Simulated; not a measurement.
# Electronic density of states of amorphous SiO₂

Amorphous SiO₂. The cell has 90 atoms. It was melted and quenched with a machine-learned potential, then relaxed with the functional used here. A PBE calculation by the program (a plane-wave cutoff of 420 eV and the Γ point alone). The curves show what each element contributes.

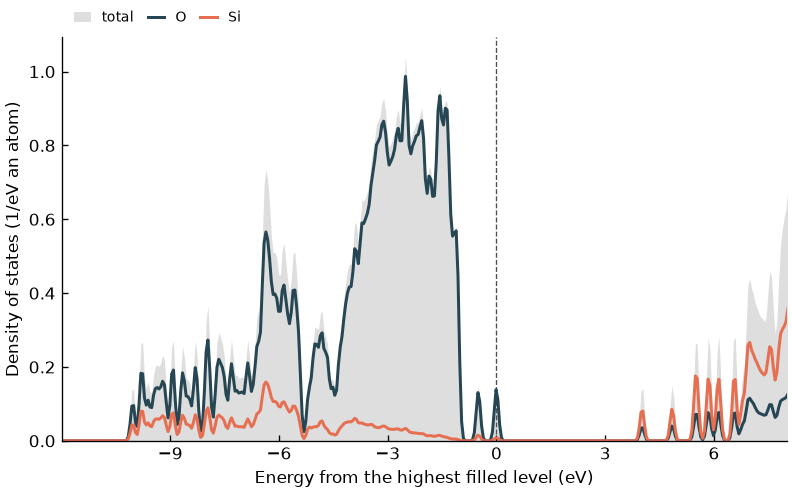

Filled and empty levels are 4.0 eV apart. Only the Γ point was run; other k-points may narrow this a little. The uppermost 1.5 eV of filled states are almost all O p. The coloured curves come from projections on atomic orbitals, which miss part of the empty states. The lone peak at 4.0 eV is a single level: the Γ point catches only the bottom of that band, and more k-points would fill the empty stretch above it. PBE as a rule gives too small a gap. Another cell of the same composition would give somewhat different levels, above all at the edges of the gap, where single levels can stand apart from the rest.

The run (SCF and DOS, PBE, SiO2, 90 atoms, k-mesh 1×1×1, cutoff 420 eV) took 23 s on 4 threads of Arm Neoverse V1, shared host.
